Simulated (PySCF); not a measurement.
## NMR shielding calculation of C6H9ClO

The run: NMR shielding calculation of C6H9ClO. Method and program: GIAO PBE0/pcSseg-1 NMR shielding, non-relativistic, IEF-PCM methanol (PySCF 2.14.0).

The geometry comes from this level: PBE0-D3(BJ)/def2-SVP. It belongs to a series of runs on one base structure; here: solvent methanol. Figures and captions count atoms from 1; the log counts them from 0 in places.

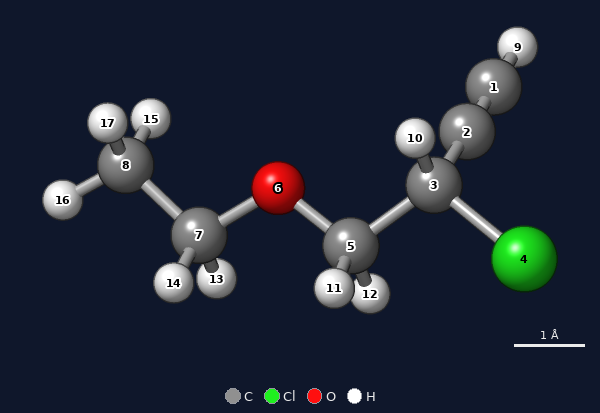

*The structure (ball-and-stick view, seen at a tilt; atoms are numbered from 1 in the order of the input).*

Bond lengths as drawn: C–C 1.21 to 1.52 Å, C–Cl 1.80 Å, C–H 1.07 to 1.11 Å and C–O 1.39 to 1.40 Å.

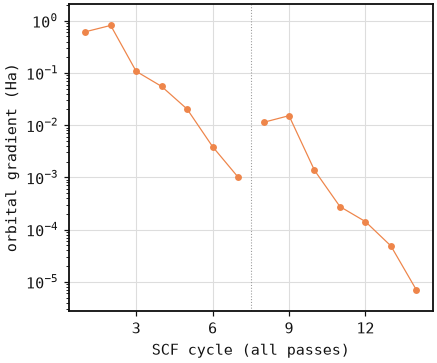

*Convergence of the self-consistent field: orbital gradient against the SCF cycle. The dotted line marks the change from a coarse to the final integration grid.*

The first 7 cycles use a coarse grid, the final grid takes over at cycle 8, and the field converges after 14 cycles in all.

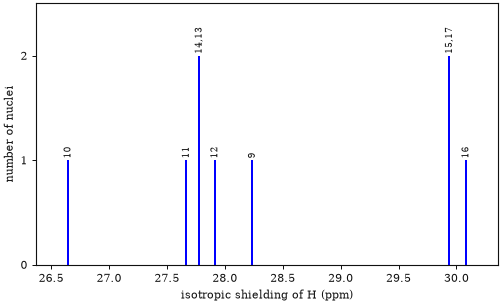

*Isotropic shieldings of the hydrogen nuclei in this fixed geometry, labelled by atom number; shielding grows to the right, so chemical shift grows to the left.*

The least shielded is H10 (26.6 ppm), the most shielded H16 (30.1 ppm).

The input and output of the run follow.

**Input file**
```
{"job": {"kind": "nmr", "xc": "PBE0", "basis": "pcSseg-1", "solvent": "methanol", "pop": false}, "charge": 0, "multiplicity": 1}
C      2.876449     1.336583    -1.009926
C      2.419167     0.497350    -0.268342
C      1.853153    -0.503271     0.618430
Cl     2.960392    -1.917925     0.769029
C      0.494813    -1.018963     0.157822
O     -0.394729     0.046549     0.179060
C     -1.663074    -0.259760    -0.335373
C     -2.529116     0.973354    -0.261811
H      3.287293     2.081037    -1.666609
H      1.749997    -0.083978     1.630709
H      0.181335    -1.834048     0.840269
H      0.599804    -1.452708    -0.856605
H     -1.572242    -0.611857    -1.383544
H     -2.118840    -1.092115     0.240305
H     -2.079367     1.791836    -0.842802
H     -3.532141     0.767562    -0.662937
H     -2.631220     1.310329     0.780210
```

The first line tells a small driver script what to run in PySCF; the rest is the geometry in Å.

Launched with:
```bash
OMP_NUM_THREADS=1 python <driver script> task.json out
```

**Output**
```
coarse grid: 14808 points
cycle   1  E = -768.6898016988  dE =  9.331e-01  |g| = 6.137e-01  |ddm| = 3.683e+00
cycle   2  E = -768.6395098918  dE =  5.029e-02  |g| = 8.133e-01  |ddm| = 1.259e+00
cycle   3  E = -768.7649209416  dE = -1.254e-01  |g| = 1.074e-01  |ddm| = 7.660e-01
cycle   4  E = -768.7667749633  dE = -1.854e-03  |g| = 5.516e-02  |ddm| = 1.087e-01
cycle   5  E = -768.7674208990  dE = -6.459e-04  |g| = 2.032e-02  |ddm| = 4.420e-02
cycle   6  E = -768.7675120092  dE = -9.111e-05  |g| = 3.878e-03  |ddm| = 1.625e-02
cycle   7  E = -768.7675151665  dE = -3.157e-06  |g| = 1.011e-03  |ddm| = 3.368e-03
final grid: 138552 points
cycle   8  E = -768.8272193784  dE = -3.544e-05  |g| = 1.132e-02  |ddm| = 3.695e-02
cycle   9  E = -768.8272018294  dE =  1.755e-05  |g| = 1.519e-02  |ddm| = 1.653e-02
cycle  10  E = -768.8272431928  dE = -4.136e-05  |g| = 1.367e-03  |ddm| = 1.004e-02
cycle  11  E = -768.8272435513  dE = -3.585e-07  |g| = 2.757e-04  |ddm| = 1.362e-03
cycle  12  E = -768.8272435639  dE = -1.261e-08  |g| = 1.422e-04  |ddm| = 2.906e-04
cycle  13  E = -768.8272435683  dE = -4.415e-09  |g| = 4.865e-05  |ddm| = 1.210e-04
cycle  14  E = -768.8272435689  dE = -5.627e-10  |g| = 6.992e-06  |ddm| = 4.270e-05
converged SCF energy = -768.8272435689

GIAO shielding tensors (ppm)
atom      isotropic    diamagn.    paramagn.     s11        s22        s33       span
  0 C      100.123     255.787    -155.664     30.713     36.439    233.217    202.504
  1 C       99.090     263.133    -164.043     -2.911      0.909    299.272    302.183
  2 C      133.783     238.491    -104.708    108.916    129.009    163.423     54.508
  3 Cl     777.927    1144.587    -366.659    540.833    706.622   1086.327    545.494
  4 C      108.232     241.806    -133.574     77.349     90.938    156.410     79.061
  5 O      284.868     401.287    -116.419    235.574    298.822    320.209     84.635
  6 C      116.424     244.098    -127.675     84.963     97.164    167.144     82.180
  7 C      167.879     246.951     -79.072    152.687    166.319    184.633     31.946
  8 H       28.239      32.166      -3.927     23.178     23.625     37.912     14.734
  9 H       26.646      26.300       0.346     22.638     26.116     31.183      8.545
 10 H       27.668      29.078      -1.410     22.809     29.236     30.959      8.150
 11 H       27.914      29.127      -1.213     24.397     28.374     30.971      6.574
 12 H       27.789      30.212      -2.423     23.493     27.493     32.380      8.888
 13 H       27.768      29.459      -1.691     23.315     27.309     32.681      9.366
 14 H       29.917      29.817       0.100     25.901     28.706     35.143      9.242
 15 H       30.082      26.452       3.631     26.060     27.028     37.159     11.099
 16 H       29.963      29.086       0.877     26.118     28.228     35.542      9.423
```

**Key numbers**

- outcome: converged
- total energy: −768.827244 hartree
- HOMO: −7.64 eV
- LUMO: −0.43 eV
- dipole moment: 2.57 D
- isotropic shielding, C: 99.1 to 167.9 ppm
- isotropic shielding, Cl: 777.9 ppm
- isotropic shielding, O: 284.9 ppm
- isotropic shielding, H: 26.6 to 30.1 ppm
- hardware: 1 CPU thread, shared host
- wall time: 47 s
- peak memory: 0.98 GiB

Hardware used: one thread of AMD EPYC. The machine was shared with other jobs.
